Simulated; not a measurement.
## 2H-WS2 bilayer, 2H (AA'): dipole of the cell against applied field, fitted and tested on a withheld row

System: 2H-WS2 bilayer, 2H (AA'), 4 S and 2 W in the cell. Cell as run: a = 3.157, b = 3.157, c = 27.234 Å, angles 90.0, 90.0, 120.0°, 6 atoms. From the study “2H-WS2 bilayer (2H stacking) in a perpendicular field”.

Method: plane-wave DFT, PBE-D3(BJ), built-in PAW; response to a field along the normal, atoms held. The program's warnings: xc potential rough in thin density. Semilocal functionals give gaps that are too small, and excitons are not included. Spin-orbit coupling is left out, which matters for the bands of elements this heavy.

Computed values, one withheld:

| applied field (V/Å) | dipole of the cell (e·Å) |
| --- | --- |
| -0.1 | -0.0490 |
| 0 | 0.0000 |
| 0.1 | 0.0490 |
| 0.2 | ? |
| 0.3 | 0.1470 |

Q: Fit the rows given and predict the dipole of the cell at applied field = 0.2 V/Å.

**Law.** In a weak field the induced dipole is proportional to the field, so the points should lie on a straight line whose intercept is the permanent dipole. In symbols, p = c0 + c1 F, with dipole of the cell in e·Å.

**Fit.** Least squares on 4 rows: the means are 0.075 for F and 0.03675 for the value; the sums about the means are Sxx = 0.0875 and Sxy = 0.042875. So c1 = Sxy/Sxx = 0.49 and c0 = 0.03675 − c1 × 0.075 = 0.

| applied field (V/Å) | computed | fit | computed − fit |
| --- | --- | --- | --- |
| -0.1 | -0.0490 | -0.04900 | 0.00000 |
| 0 | 0.0000 | 0.00000 | 0.00000 |
| 0.1 | 0.0490 | 0.04900 | 0.00000 |
| 0.3 | 0.1470 | 0.14700 | 0.00000 |

The slope, 0.49 e Å²/V, is the response of the cell; times 14.40 eV Å it is a polarisability volume α of 7.06 Å³. Over the cell's area of 8.63 Å², 4πα/A = 10.3 Å, which in a slab model is d (1 − 1/ε).

**Prediction.** At applied field = 0.2 V/Å the law predicts 0.09800 e·Å. The computed value is 0.0980 e·Å, within one unit of its last digit of the prediction. The row lies between fitted rows, so this is an interpolation. The miss is of the size of the rounding of the printed values.

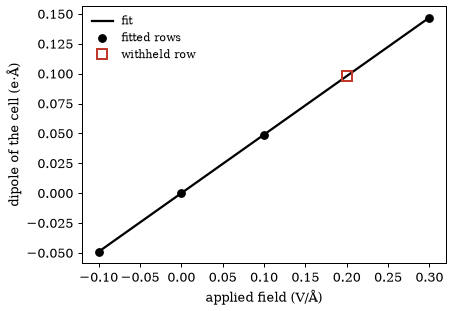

The rows, the fitted law and the withheld row.

Wall times in the study that this comes from, which may hold more runs than are used here (PBE-D3(BJ), WS2, 6 atoms, k-mesh 18×18×1, cutoff 420 eV), all on 2 threads of Arm Neoverse N1, shared host:

| run | runs | wall time |
| --- | --- | --- |
| SCF, bands and DOS | 1 | 52 s |
| SCF and bands | 4 | 54 to 56 s each |

[Hosts, paths, dates, database ids (printed as entryN), source tags and the programs' standing remarks are cut or masked in the printed files.]

[Maps of the electrostatic potential energy from the program leave out the sawtooth potential of an applied field or a dipole correction, so their vacuum need not be flat; planar profiles and work functions include it.]
